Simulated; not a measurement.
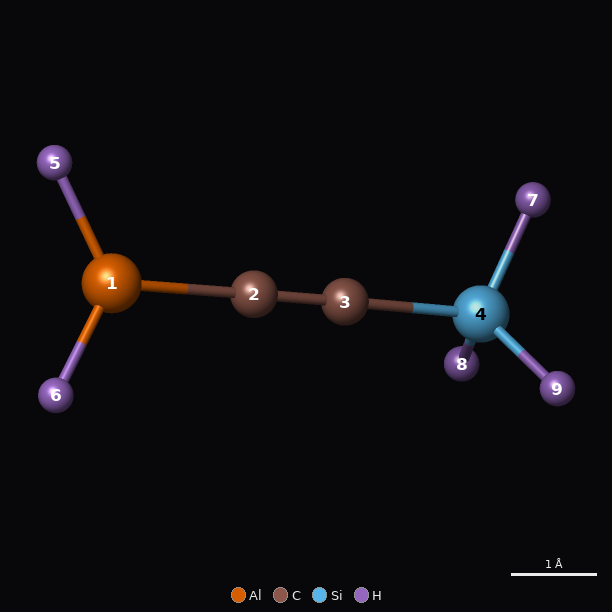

Atoms carry their numbers in the input. The computed structure is the end point of a PBE0-D4/def2-TZVP optimisation. No frequency run is at hand to confirm it as a minimum.

Question: What is the geometry at Al1?

Answer: Al1 has 3 neighbours (C2 at 1.91, H5 at 1.58, H6 at 1.58 Å); the arrangement is trigonal planar.

Question: Describe the coordination of atom 3.

Answer: C3 has 2 neighbours (C2 at 1.22, Si4 at 1.83 Å); the arrangement is linear.

Question: How are the neighbours of atom 2 arranged?

Answer: C2 has 2 neighbours (Al1 at 1.91, C3 at 1.22 Å); the arrangement is linear.

Question: What is the geometry at Si4?

Answer: Si4 has 4 neighbours (C3 at 1.83, H7 at 1.48, H8 at 1.48, H9 at 1.48 Å); the arrangement is tetrahedral.

Time and hardware: a run of the PBE0-D4/def2-TZVP calculation behind this (9 atoms in its input) took 16 s (wall time) on 2 threads of Arm Neoverse V2. The host was shared, so the time is rough. The program was a development build.
